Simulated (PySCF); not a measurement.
**C₅H₃O₃−: runs on many settings**

Aim: see how C₅H₃O₃− (`O=C([O-])c1ccco1`) answers to the choice of functional, basis, grid and SCF options.

Programs: PySCF 2.14.0, with density-fitted response routines of our own. Each step states its level of theory. These are calculated values for one molecule, in the gas phase or a continuum, unless marked as measured. Atoms count from 0, in the outputs and in this text.

## Step 1: Starting geometry

11 atoms, charge -1, multiplicity 1; geometry from: GFN2-xTB.

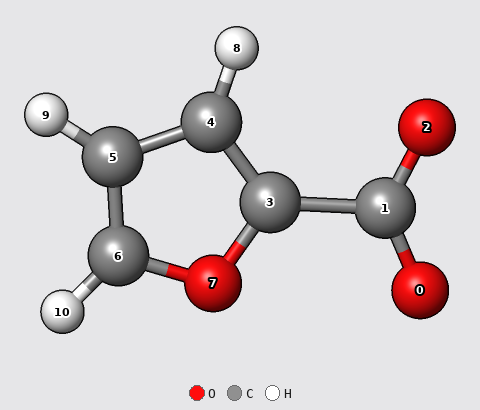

The starting geometry (oxygen red, carbon grey, hydrogen white), atoms numbered.

## Step 2: NMR shieldings: BP86/aug-cc-pVDZ

Job settings and geometry (Å):

```
{"job": {"kind": "nmr", "xc": "BP86", "basis": "aug-cc-pVDZ", "pop": false}, "charge": -1, "multiplicity": 1}
O      2.720446    -0.882328    -0.717933
C      2.144060     0.012506    -0.092429
O      2.605802     0.977223     0.532023
C      0.589331    -0.058324    -0.068661
C     -0.307546     0.783152     0.536249
C     -1.595675     0.273432     0.254142
C     -1.392325    -0.841024    -0.501877
O     -0.080752    -1.046009    -0.699603
H     -0.060082     1.654478     1.108079
H     -2.542691     0.674359     0.566768
H     -2.075143    -1.544795    -0.942721
```

Level: GIAO BP86/aug-cc-pVDZ NMR shielding, non-relativistic, gas phase.

Command:

```
$ OMP_NUM_THREADS=1 python probes_run.py task.json out
```

One launch serves the whole session: the jobs run in the order shown.

The program printed:

```text
coarse grid: 10552 points
cycle   1  E = -417.7861265773  dE =  1.570e+00  |g| = 1.219e+00  |ddm| = 1.347e+01
cycle   2  E = -408.7329773921  dE =  9.053e+00  |g| = 3.880e+00  |ddm| = 1.289e+03
cycle   3  E = -417.3382210989  dE = -8.605e+00  |g| = 1.507e+00  |ddm| = 1.289e+03
cycle   4  E = -418.0179739658  dE = -6.798e-01  |g| = 5.043e-01  |ddm| = 2.567e+00
cycle   5  E = -418.0514118886  dE = -3.344e-02  |g| = 4.317e-01  |ddm| = 3.468e+00
cycle   6  E = -418.0950523387  dE = -4.364e-02  |g| = 1.559e-01  |ddm| = 1.438e+00
cycle   7  E = -418.0975705240  dE = -2.518e-03  |g| = 1.284e-01  |ddm| = 7.834e-01
cycle   8  E = -418.1009565370  dE = -3.386e-03  |g| = 4.342e-02  |ddm| = 4.719e-01
cycle   9  E = -418.1012647571  dE = -3.082e-04  |g| = 1.926e-02  |ddm| = 1.172e-01
cycle  10  E = -418.1013333001  dE = -6.854e-05  |g| = 7.314e-03  |ddm| = 8.043e-02
cycle  11  E = -418.1013426527  dE = -9.353e-06  |g| = 2.663e-03  |ddm| = 2.055e-02
final grid: 105784 points
cycle  12  E = -418.1179442856  dE = -2.245e-05  |g| = 1.147e-02  |ddm| = 3.536e-01
cycle  13  E = -418.1178124137  dE =  1.319e-04  |g| = 2.773e-02  |ddm| = 1.068e-01
cycle  14  E = -418.1179688943  dE = -1.565e-04  |g| = 3.747e-03  |ddm| = 7.415e-02
cycle  15  E = -418.1179718710  dE = -2.977e-06  |g| = 1.142e-03  |ddm| = 9.675e-03
cycle  16  E = -418.1179721383  dE = -2.673e-07  |g| = 3.182e-04  |ddm| = 4.700e-03
cycle  17  E = -418.1179721307  dE =  7.638e-09  |g| = 1.413e-04  |ddm| = 1.131e-03
cycle  18  E = -418.1179721357  dE = -5.031e-09  |g| = 2.058e-05  |ddm| = 8.919e-04
cycle  19  E = -418.1179721358  dE = -5.457e-11  |g| = 1.333e-05  |ddm| = 9.759e-05
converged SCF energy = -418.1179721358

GIAO shielding tensors (ppm)
atom      isotropic    diamagn.    paramagn.     s11        s22        s33       span
  0 O       42.117     410.229    -368.112   -128.315     -0.463    255.129    383.444
  1 C       40.707     222.185    -181.479    -48.569     71.348     99.341    147.910
  2 O       45.703     413.277    -367.574   -119.452     29.946    226.615    346.068
  3 C       31.576     269.919    -238.343    -35.577     31.628     98.677    134.254
  4 C       90.194     210.213    -120.019     19.504     81.609    169.468    149.964
  5 C       90.175     231.176    -141.001      6.948     94.138    169.438    162.490
  6 C       66.619     263.328    -196.708      0.371     83.070    116.417    116.046
  7 O       44.900     386.381    -341.481   -107.499    -14.127    256.326    363.824
  8 H       25.000      32.895      -7.895     23.036     24.054     27.910      4.874
  9 H       25.460      34.722      -9.262     24.686     24.977     26.716      2.030
 10 H       24.463      44.129     -19.667     22.035     25.262     26.091      4.056
```

It took 31 s on 1 thread of Intel Xeon 6975P-C, shared host; peak memory 0.66 GiB.

The references, computed at this level on geometries of the same kind, shield at (ppm): ¹H TMS 31.84, ¹³C TMS 193.6, ¹⁷O H2O 335.4. Their shielding less the atom's gives the shift. The references are single molecules in the gas phase, so shifts against H2O, NH3, PH3, H3PO4 or CFCl3 are not on the usual liquid scales and can be off by tens of ppm. Atoms listed in one row are averaged.

```tsv
atoms	environment	σ (ppm)	δ (ppm)
C3	substituted aromatic carbon next to the ring oxygen	31.6	162.0
C1	carboxylate carbon	40.7	152.9
C6	aromatic CH next to the ring oxygen	66.6	127.0
C5	aromatic CH	90.2	103.4
C4	aromatic CH	90.2	103.4
H10	hydrogen on an aromatic CH next to the ring oxygen	24.46	7.38
H8	hydrogen on an aromatic CH	25.00	6.84
H9	hydrogen on an aromatic CH	25.46	6.38
O0, O2	carboxylate oxygen	43.9	291.5
O7	aromatic ring oxygen	44.9	290.5
```

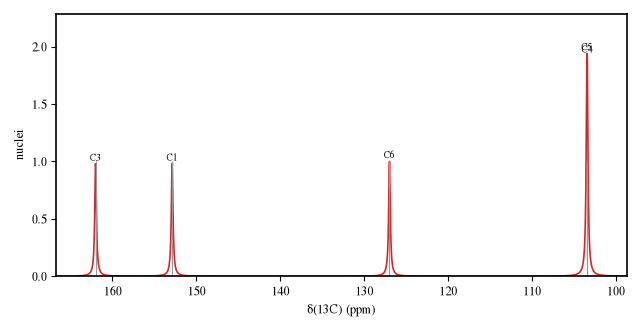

¹³C lines at the computed shifts, without couplings. Lines are broadened to a width of 0.23 ppm (Lorentzian).

Ring of atoms C3, C4, C5, C6, O7: NICS(0) -10.3, NICS(1) -8.8, NICS(1)zz -26.3 ppm (means of both faces).

Orbitals, density, ELF and potential are computed afterwards from the orbital file.

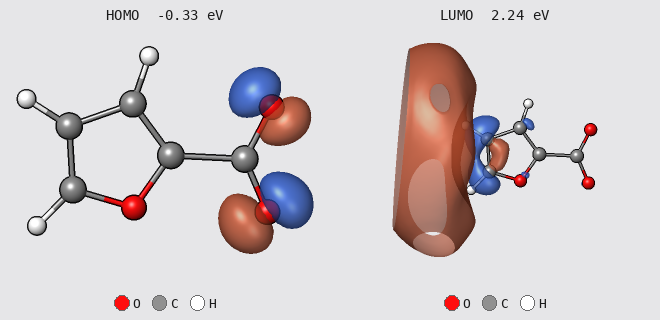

BP86/aug-cc-pVDZ orbitals near the gap, drawn at the value that encloses 70 % of each; the two colours are the two signs. The LUMO is diffuse and is cut off by the edge of the grid.

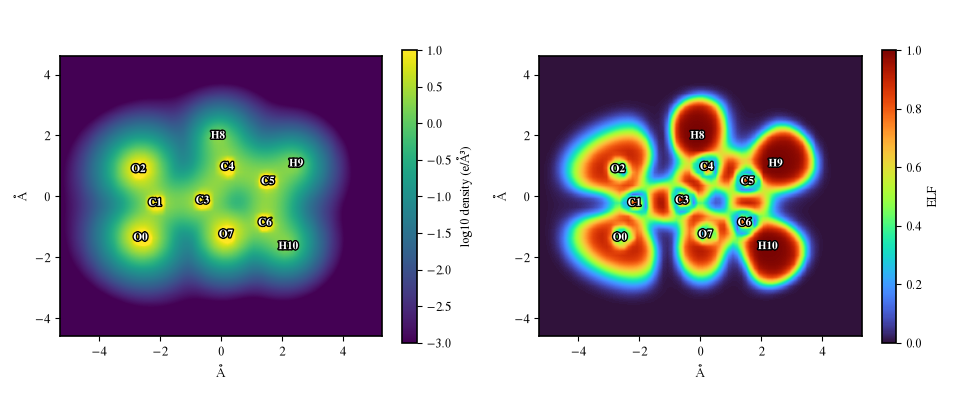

Density (left) and ELF (right) in a plane through or near 11 of the atoms.

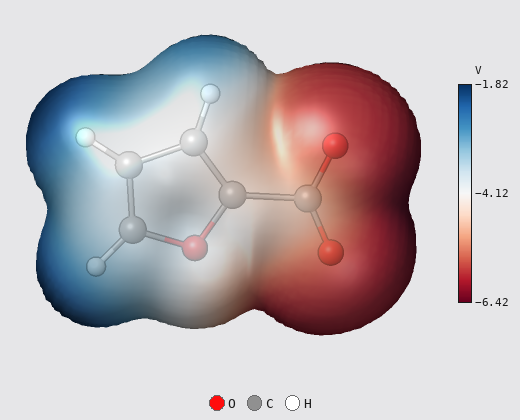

The potential that a unit positive charge feels on the 0.002 e/bohr³ surface, from -6.42 V near O2 to -1.82 V near H10.

## Step 3: NMR shieldings: BLYP/cc-pVDZ in chloroform

Settings changed since step 2:

```diff
@@ -1,2 +1,2 @@
-{"job": {"kind": "nmr", "xc": "BP86", "basis": "aug-cc-pVDZ", "pop": false}, "charge": -1, "multiplicity": 1}
+{"job": {"kind": "nmr", "xc": "BLYP", "basis": "cc-pVDZ", "solvent": "chloroform", "pop": true, "scf": {"conv": 1e-06}}, "charge": -1, "multiplicity": 1}
 O      2.720446    -0.882328    -0.717933
```

With the program's defaults for keys left out, this is: GIAO BLYP/cc-pVDZ NMR shielding, non-relativistic, IEF-PCM chloroform.

The program printed:

```text
final grid: 105784 points
cycle   1  E = -417.6917742832  dE =  1.529e+00  |g| = 1.315e+00  |ddm| = 7.504e+00
cycle   2  E = -415.4229535064  dE =  2.269e+00  |g| = 3.026e+00  |ddm| = 6.749e+00
cycle   3  E = -417.8433505842  dE = -2.420e+00  |g| = 8.432e-01  |ddm| = 5.613e+00
cycle   4  E = -418.0126180364  dE = -1.693e-01  |g| = 2.298e-01  |ddm| = 1.353e+00
cycle   5  E = -418.0129773410  dE = -3.593e-04  |g| = 2.312e-01  |ddm| = 5.531e-01
cycle   6  E = -418.0239401768  dE = -1.096e-02  |g| = 4.458e-02  |ddm| = 3.333e-01
cycle   7  E = -418.0243411844  dE = -4.010e-04  |g| = 1.918e-02  |ddm| = 9.597e-02
cycle   8  E = -418.0244338253  dE = -9.264e-05  |g| = 5.404e-03  |ddm| = 3.671e-02
cycle   9  E = -418.0244398349  dE = -6.010e-06  |g| = 2.428e-03  |ddm| = 1.064e-02
cycle  10  E = -418.0244406788  dE = -8.439e-07  |g| = 1.460e-03  |ddm| = 4.464e-03
cycle  11  E = -418.0244411113  dE = -4.325e-07  |g| = 2.121e-04  |ddm| = 1.932e-03
converged SCF energy = -418.0244411113

GIAO shielding tensors (ppm)
atom      isotropic    diamagn.    paramagn.     s11        s22        s33       span
  0 O       47.873     406.880    -359.006   -120.893    -17.136    281.649    402.542
  1 C       44.551     252.004    -207.453    -37.718     75.986     95.384    133.102
  2 O       50.106     410.654    -360.549   -110.928     19.150    242.095    353.024
  3 C       33.739     260.856    -227.118    -32.574     37.180     96.610    129.184
  4 C       86.301     255.814    -169.514     13.894     79.229    165.780    151.886
  5 C       85.352     253.849    -168.497      5.745     83.970    166.341    160.596
  6 C       62.482     257.607    -195.124     -4.238     75.397    116.288    120.526
  7 O       52.116     397.144    -345.028    -93.344    -14.465    264.157    357.501
  8 H       25.399      35.405     -10.006     22.952     25.175     28.070      5.118
  9 H       25.587      32.035      -6.448     24.265     25.583     26.913      2.647
 10 H       24.699      32.408      -7.709     21.976     25.904     26.217      4.241
```

It took 9.2 s on 1 thread of Intel Xeon 6975P-C, shared host; peak memory 0.73 GiB.

In short: σ C3 33.7, C1 44.6, C6 62.5, C5 85.4, H10 24.70, H8 25.40 ppm.

## Step 4: Shielding tensors: wB97X-D/pcSseg-1

Settings changed since step 3:

```diff
@@ -1,2 +1,2 @@
-{"job": {"kind": "nmr", "xc": "BLYP", "basis": "cc-pVDZ", "solvent": "chloroform", "pop": true, "scf": {"conv": 1e-06}}, "charge": -1, "multiplicity": 1}
+{"job": {"kind": "nmr", "xc": "wB97X-D", "basis": "pcSseg-1", "pop": true, "grid": 1, "scf": {"level_shift": 0.3}}, "charge": -1, "multiplicity": 1}
 O      2.720446    -0.882328    -0.717933
```

With the program's defaults for keys left out, this is: GIAO wB97X-D/pcSseg-1 NMR shielding, non-relativistic, gas phase.

The program printed:

```text
final grid: 48856 points
cycle   1  E = -417.5049716382  dE =  1.999e+00  |g| = 1.309e+00  |ddm| = 3.223e+00
cycle   2  E = -417.6943748495  dE = -1.894e-01  |g| = 1.049e+00  |ddm| = 1.573e+00
cycle   3  E = -417.8517544234  dE = -1.574e-01  |g| = 2.299e-01  |ddm| = 4.307e-01
cycle   4  E = -417.8613532651  dE = -9.599e-03  |g| = 4.865e-02  |ddm| = 1.837e-01
cycle   5  E = -417.8621318925  dE = -7.786e-04  |g| = 1.549e-02  |ddm| = 7.560e-02
cycle   6  E = -417.8622839729  dE = -1.521e-04  |g| = 7.576e-03  |ddm| = 3.539e-02
cycle   7  E = -417.8623290053  dE = -4.503e-05  |g| = 4.574e-03  |ddm| = 1.777e-02
cycle   8  E = -417.8623478009  dE = -1.880e-05  |g| = 2.058e-03  |ddm| = 1.163e-02
cycle   9  E = -417.8623531730  dE = -5.372e-06  |g| = 1.062e-03  |ddm| = 6.056e-03
cycle  10  E = -417.8623545777  dE = -1.405e-06  |g| = 4.995e-04  |ddm| = 2.907e-03
cycle  11  E = -417.8623549104  dE = -3.327e-07  |g| = 2.601e-04  |ddm| = 1.363e-03
cycle  12  E = -417.8623549868  dE = -7.644e-08  |g| = 1.249e-04  |ddm| = 6.374e-04
cycle  13  E = -417.8623550042  dE = -1.734e-08  |g| = 6.536e-05  |ddm| = 3.232e-04
cycle  14  E = -417.8623550081  dE = -3.879e-09  |g| = 2.951e-05  |ddm| = 1.466e-04
cycle  15  E = -417.8623550088  dE = -7.414e-10  |g| = 1.500e-05  |ddm| = 6.297e-05
level shift removed, Fock matrix diagonalised once more
converged SCF energy = -417.8623550088

GIAO shielding tensors (ppm)
atom      isotropic    diamagn.    paramagn.     s11        s22        s33       span
  0 O       15.509     405.194    -389.685   -171.288    -48.010    265.825    437.113
  1 C       24.622     238.454    -213.832    -76.098     57.679     92.285    168.383
  2 O       21.148     408.356    -387.208   -161.911     -1.419    226.774    388.685
  3 C       12.476     257.464    -244.987    -70.029     18.914     88.543    158.572
  4 C       74.058     253.590    -179.533     -9.192     68.922    162.443    171.635
  5 C       71.367     257.963    -186.596    -22.399     74.976    161.525    183.924
  6 C       47.475     252.342    -204.867    -30.172     65.913    106.684    136.856
  7 O       26.063     398.151    -372.087   -134.533    -48.520    261.244    395.777
  8 H       25.246      33.844      -8.597     22.344     25.787     27.608      5.264
  9 H       25.712      32.528      -6.815     24.411     25.937     26.789      2.379
 10 H       24.901      31.410      -6.510     22.069     26.122     26.511      4.442
```

Run time: 12 s. Hardware: 1 thread of Intel Xeon 6975P-C, shared host; peak memory 0.81 GiB.

In short: δ C3 174.6, C1 162.5, C6 139.6, C5 115.7, H10 6.93, H8 6.59 ppm.

(Part 1 of 2 ends here.)
